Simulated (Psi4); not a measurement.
# Run report: SiO, excited-state calculation (part 1 of 2)

The run: excited-state calculation of SiO, multiplicity 3, SMILES O=[Si]. Method and program: TDA (HSE06)/6-31+G**, UKS (Psi4 1.11).

The geometry is that of the parent species in another charge or spin state. The geometry comes from this level: PBE0-D4/def2-TZVP.

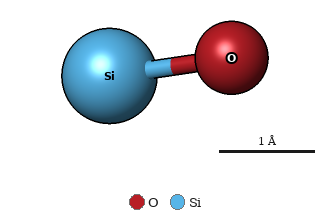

Fig. 1: The input geometry (ball-and-stick view, seen at an oblique angle).

### Input file (calc.in)
```python
memory 1600 mb

molecule {
  0 3
  O     -0.640700     0.231500    -0.324000
  Si     0.640700    -0.231500     0.324000
}

set basis 6-31+G**
set reference uks
set scf_type mem_df
set save_jk true

from psi4.driver.procrouting.response.scf_response import tdscf_excitations
e, wfn = energy("hse06", return_wfn=True)
states = tdscf_excitations(wfn, states=10, tda=True)
print_variables()
```

Machine: 1 thread of AMD EPYC (Zen 3), 176 GiB of memory available, shared host.

Command:
```bash
psi4 calc.in calc.out -n 1
```

### What the program printed
```
Psi4 1.11 release

   => Loading Basis Set <=

    Name: 6-31+G**
    Role: ORBITAL
    Keyword: BASIS

         ---------------------------------------------------------
                                   SCF
                              UKS Reference
                        1 Threads,   1525 MiB Core
         ---------------------------------------------------------

  ==> Geometry <==

    Molecular point group: c2v
    Full point group: C_inf_v

    Geometry (in Angstrom), charge = 0, multiplicity = 3:

       Center              X                  Y                   Z               Mass
    ------------   -----------------  -----------------  -----------------  -----------------
         O            0.000000000000     0.000000000000    -0.959922532603    15.994914619570
         SI          -0.000000000000    -0.000000000000     0.548805063751    27.976926534650

  Running in c2v symmetry.

  Rotational constants: A = ************  B =      0.72773  C =      0.72773 [cm^-1]
  Rotational constants: A = ************  B =  21816.65947  C =  21816.65947 [MHz]
  Nuclear repulsion =   39.283332351226669

  Charge       = 0
  Multiplicity = 3
  Electrons    = 22
  Nalpha       = 12
  Nbeta        = 10

  ==> Algorithm <==

  SCF Algorithm Type is MEM_DF.
  DIIS enabled.
  MOM disabled.
  Fractional occupation disabled.
  Guess Type is SAD.
  Energy threshold   = 1.00e-06
  Density threshold  = 1.00e-06
  Integral threshold = 1.00e-12

  ==> Primary Basis <==

  Basis Set: 6-31+G**
    Blend: 6-31+G**
    Number of shells: 18
    Number of basis functions: 42
    Number of Cartesian functions: 42
    Spherical Harmonics?: false
    Max angular momentum: 2

  ==> DFT Potential <==

   => LibXC <=

    Version 7.1.2

   => Composite Functional: HSE06 <=

    HSE06 Hyb-GGA Exchange-Correlation Functional

    Deriv               =              1
    GGA                 =           TRUE
    Meta                =          FALSE

    Exchange Hybrid     =           TRUE
    MP2 Hybrid          =          FALSE

   => Exchange Functionals <=

    1.0000   short-range part of the PBE (default w=0 gives PBEh) [omega = 0.1100]
    -0.2500   short-range part of the PBE (default w=0 gives PBEh) [omega = 0.1100]

   => Exact (HF) Exchange <=

    -0.2500            HF,LR [omega = 0.1100]
    0.2500               HF

   => Correlation Functionals <=

    1.0000   Perdew, Burke & Ernzerhof

   => LibXC Density Thresholds  <==

    XC_HYB_GGA_XC_HSE06:  1.00E-15

   => Molecular Quadrature <=

    Radial Scheme          =       TREUTLER
    Pruning Scheme         =           NONE
    Nuclear Scheme         =       TREUTLER

    Blocking Scheme        =         OCTREE
    BS radius alpha        =              1
    Pruning alpha          =              1
    Radial Points          =             75
    Spherical Points       =            302
    Total Points           =          44128
    Total Blocks           =            416
    Max Points             =            254
    Max Functions          =             42
    Weights Tolerance      =       1.00E-15

   => Loading Basis Set <=

    Name: (6-31+G** AUX)
    Role: JKFIT
    Keyword: DF_BASIS_SCF

  ==> Integral Setup <==

  DFHelper Memory: AOs need 0.011 GiB; user supplied 1.068 GiB.
  SCF_SUBTYPE=INCORE selected. In-core MEM_DF algorithm will be used.
  Using in-core AOs.

  ==> MemDFJK: Density-Fitted J/K Matrices <==

    J tasked:                   Yes
    K tasked:                   Yes
    wK tasked:                  Yes
    Omega:                1.100E-01
    Memory [MiB]:              1093
    Algorithm:                 Core
    Schwarz Cutoff:           1E-12
    Mask sparsity (%):       0.1134
    Fitting Condition:        1E-10

   => Auxiliary Basis Set <=

  Basis Set: (6-31+G** AUX)
    Blend: HEAVY-AUG-CC-PVDZ-JKFIT
    Number of shells: 68
    Number of basis functions: 251
    Number of Cartesian functions: 251
    Spherical Harmonics?: false
    Max angular momentum: 3

  Cached 100.0% of DFT collocation blocks in 0.049 [GiB].

  Minimum eigenvalue in the overlap matrix is 1.9720473305E-03.
  Reciprocal condition number of the overlap matrix is 3.2082190175E-04.
    Using symmetric orthogonalization.

  ==> Pre-Iterations <==

  SCF Guess: Superposition of Atomic Densities via on-the-fly atomic UHF (no occupation information).

   -------------------------
    Irrep   Nso     Nmo
   -------------------------
     A1        22      22
     A2         2       2
     B1         9       9
     B2         9       9
   -------------------------
    Total      42      42
   -------------------------

  ==> Iterations <==

                           Total Energy        Delta E     RMS |[F,P]|

   @DF-UKS iter SAD:  -363.97029338410562   -3.63970e+02   0.00000e+00
    Occupation by irrep:
             A1    A2    B1    B2
    DOCC [     6,    0,    2,    2 ]
    SOCC [     2,    0,    0,    0 ]
    NA   [     8,    0,    2,    2 ]
    NB   [     6,    0,    2,    2 ]

   @DF-UKS iter   1:  -364.04259163199231   -7.22982e-02   3.33643e-02 DIIS/ADIIS
    Occupation by irrep:
             A1    A2    B1    B2
    DOCC [     6,    0,    2,    2 ]
    SOCC [     1,    0,    0,    1 ]
    NA   [     7,    0,    2,    3 ]
    NB   [     6,    0,    2,    2 ]

   @DF-UKS iter   2:  -358.62509817534863    5.41749e+00   9.73459e-02 DIIS/ADIIS
   @DF-UKS iter   3:  -363.72503553568413   -5.09994e+00   4.67027e-02 DIIS/ADIIS
   @DF-UKS iter   4:  -364.35214884304349   -6.27113e-01   9.18227e-03 DIIS/ADIIS
   @DF-UKS iter   5:  -364.37510936486092   -2.29605e-02   6.31416e-04 DIIS/ADIIS
   @DF-UKS iter   6:  -364.37529954118082   -1.90176e-04   2.67881e-04 DIIS/ADIIS
   @DF-UKS iter   7:  -364.37534458054199   -4.50394e-05   6.60892e-05 DIIS
   @DF-UKS iter   8:  -364.37535439253611   -9.81199e-06   3.31588e-05 DIIS
   @DF-UKS iter   9:  -364.37535577777857   -1.38524e-06   1.35918e-05 DIIS
   @DF-UKS iter  10:  -364.37535589922254   -1.21444e-07   2.45665e-06 DIIS
   @DF-UKS iter  11:  -364.37535592875821   -2.95357e-08   1.07662e-06 DIIS
   @DF-UKS iter  12:  -364.37535592928714   -5.28928e-10   1.57537e-07 DIIS
  Energy and wave function converged.

  ==> Post-Iterations <==

   Electrons on quadrature grid:
      Nalpha   =   12.0000012761 ; deviation = 1.276e-06
      Nbeta    =   10.0000010427 ; deviation = 1.043e-06
      Ntotal   =   22.0000023187 ; deviation = 2.319e-06

   @Spin Contamination Metric:   7.159501322E-03
   @S^2 Expected:                2.000000000E+00
   @S^2 Observed:                2.007159501E+00
   @S   Expected:                1.000000000E+00
   @S   Observed:                1.000000000E+00

    Orbital Energies [Eh]
    ---------------------

    Alpha Occupied:

       1A1   -66.328798     2A1   -19.246039     3A1    -5.393127
       4A1    -3.728521     1B1    -3.727742     1B2    -3.724672
       5A1    -1.005115     6A1    -0.496915     7A1    -0.375433
       2B2    -0.375069     2B1    -0.363982     3B2    -0.165797

    Alpha Virtual:

       3B1    -0.117764     8A1    -0.017854     9A1     0.000390
       4B2     0.037898     4B1     0.043498    10A1     0.084230
       5B2     0.196513     5B1     0.196795    11A1     0.199105
      12A1     0.276066    13A1     0.322704     6B2     0.335447
       6B1     0.340574    14A1     0.439250     1A2     0.522150
      15A1     0.526107     7B2     0.600683     7B1     0.603345
      16A1     0.997480     8B2     1.187280     8B1     1.188269
      17A1     1.204883    18A1     1.481144     2A2     1.789299
      19A1     1.789534     9B1     2.001684     9B2     2.003907
      20A1     2.762132    21A1     2.898303    22A1     3.954867

    Beta Occupied:

       1A1   -66.323338     2A1   -19.230904     3A1    -5.385433
       1B1    -3.723329     4A1    -3.718279     1B2    -3.711668
       5A1    -0.965421     6A1    -0.413971     2B1    -0.352991
       2B2    -0.336231

    Beta Virtual:

       7A1    -0.238763     3B1    -0.076470     3B2    -0.048404
       8A1     0.011643     9A1     0.030553     4B1     0.059945
       4B2     0.070128    10A1     0.114023     5B1     0.203402
      11A1     0.210132     5B2     0.211091    12A1     0.293989
       6B1     0.358406    13A1     0.362955     6B2     0.377796
      14A1     0.472346     1A2     0.580810    15A1     0.581663
       7B1     0.637548     7B2     0.663883    16A1     1.030289
       8B1     1.197056     8B2     1.209033    17A1     1.251184
      18A1     1.499091     2A2     1.800735    19A1     1.800783
       9B1     2.027711     9B2     2.041955    20A1     2.795606
      21A1     2.927029    22A1     3.975441

    Final Occupation by Irrep:
             A1    A2    B1    B2
    DOCC [     6,    0,    2,    2 ]
    SOCC [     1,    0,    0,    1 ]
    NA   [     7,    0,    2,    3 ]
    NB   [     6,    0,    2,    2 ]

  @DF-UKS Final Energy:  -364.37535592928714

   => Energetics <=

    Nuclear Repulsion Energy =             39.2833323512266688
    One-Electron Energy =                -582.1561612326806880
    Two-Electron Energy =                 200.9545905549515226
    DFT Exchange-Correlation Energy =     -22.4571176027846349
    Empirical Dispersion Energy =           0.0000000000000000
    VV10 Nonlocal Energy =                  0.0000000000000000
    Total Energy =                       -364.3753559292870818

  UHF NO Occupations:
  HONO-2 :    6 A1 1.9975366
  HONO-1 :    7 A1 1.0000000
  HONO-0 :    3 B2 1.0000000
  LUNO+0 :    8 A1 0.0024634
  LUNO+1 :    4 B2 0.0006168
  LUNO+2 :    3 B1 0.0004019
  LUNO+3 :    9 A1 0.0000994

Computation Completed

Properties will be evaluated at   0.000000,   0.000000,   0.000000 [a0]

Properties computed using the SCF density matrix

 Multipole Moments:

 ------------------------------------------------------------------------------------
     Multipole            Electronic (a.u.)      Nuclear  (a.u.)        Total (a.u.)
 ------------------------------------------------------------------------------------

 L = 1.  Multiply by 2.5417464519 to convert [e a0] to [Debye]
 Dipole X            :          0.0000000           -0.0000000           -0.0000000
 Dipole Y            :          0.0000000            0.0000000            0.0000000
 Dipole Z            :          1.1397255            0.0073522            1.1470777
 Magnitude           :                                                    1.1470777

 ------------------------------------------------------------------------------------

	total time  =          6 seconds =       0.10 minutes
```

Timing: the Psi4 run behind this (2 atoms in its input) needed 31 s on one thread of AMD EPYC 7R43 (Zen 3). The machine was shared with other jobs, which can slow a run.
